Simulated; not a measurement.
CLi$_{2}$Se (triplet)

```xyz
4

C    -3.4978    1.8589   -0.5265
Li   -5.3020    1.2371   -0.9076
Li   -2.0115    0.8661   -1.2961
Se   -3.6885    2.1517   -2.4212
```

Geometry: PBE0-D3(BJ)/def2-SVP.

All numbers below come from isolated molecule in a Gaussian basis; Kohn-Sham density functional theory, functional PBE0.

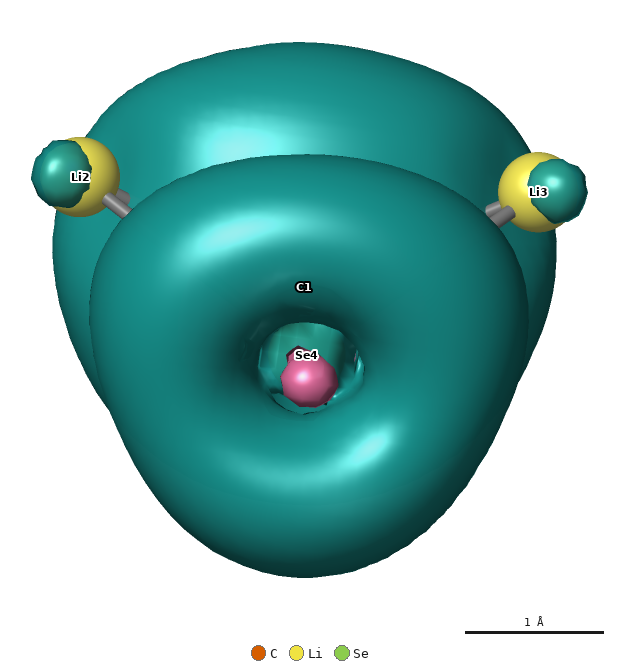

Figure 1. Isosurfaces of the spin density (α minus β) at +0.015 (teal) and −0.015 e/Å³ (pink), seen at an oblique angle.

Which atoms carry the spin?

Answer. The unpaired spin (2 electrons) lies mostly on C1 (about 1.3), Se4 (about 0.4), Li2 (about 0.1) and Li3 (about 0.1), in electrons by Hirshfeld's partition.

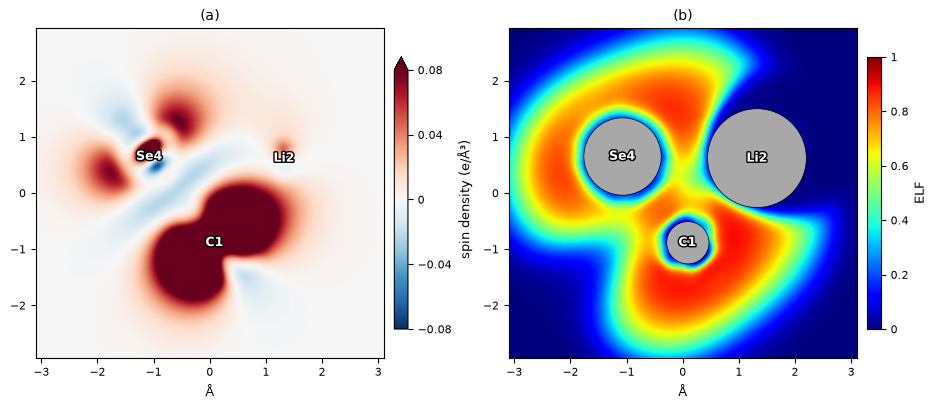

Figure 2. (a) spin density; (b) ELF on the plane of atoms C1, Se4 and Li2. Grey discs cover the atomic cores in the ELF map.

What do the fields say about this system?

Answer. Atoms in the plane: C, Li and Se. C–Se (1.93 Å): the ELF peaks at about 0.80 between the atoms: a covalent bond. C–Li (1.95 Å): the ELF peaks at about 0.80 in the valence shell of C, 0.8 Å from its nucleus, and is about 0.65 at the midpoint. Li–Se (2.39 Å): the ELF peaks at about 0.70 in the valence shell of Se, 1.1 Å from its nucleus, and falls to about 0.05 next to Li (a closed-shell, largely ionic contact).

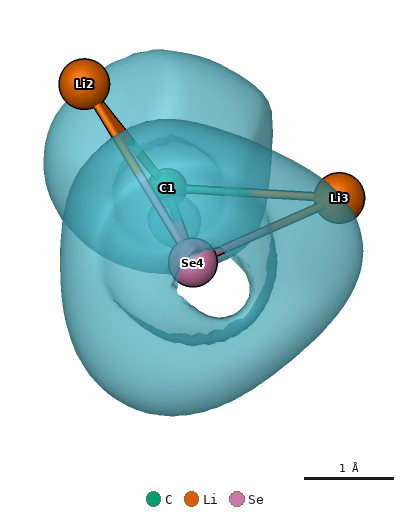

Figure 3. Isosurface of the ELF at 0.75 (cyan), seen at an oblique angle. Core shells and regions of very low density are left out.

Where are the electrons localised?

Answer. The surface consists of one region between bonded C–Se atoms (shared pairs), one lobe on C, pointing away from the bonds (non-bonding electrons) and one region wrapped around Se (its valence shell).

The run behind this (4 atoms in its input) needed 7.8 s of wall time on one thread of Arm Neoverse V2. Command: `dft run input.yaml --threads 1 --pin off --max-ram 2610MiB --events-out events.jsonl --progress --plain --runs-dir runs`. The host was shared, so the time is rough. The program was a development build.
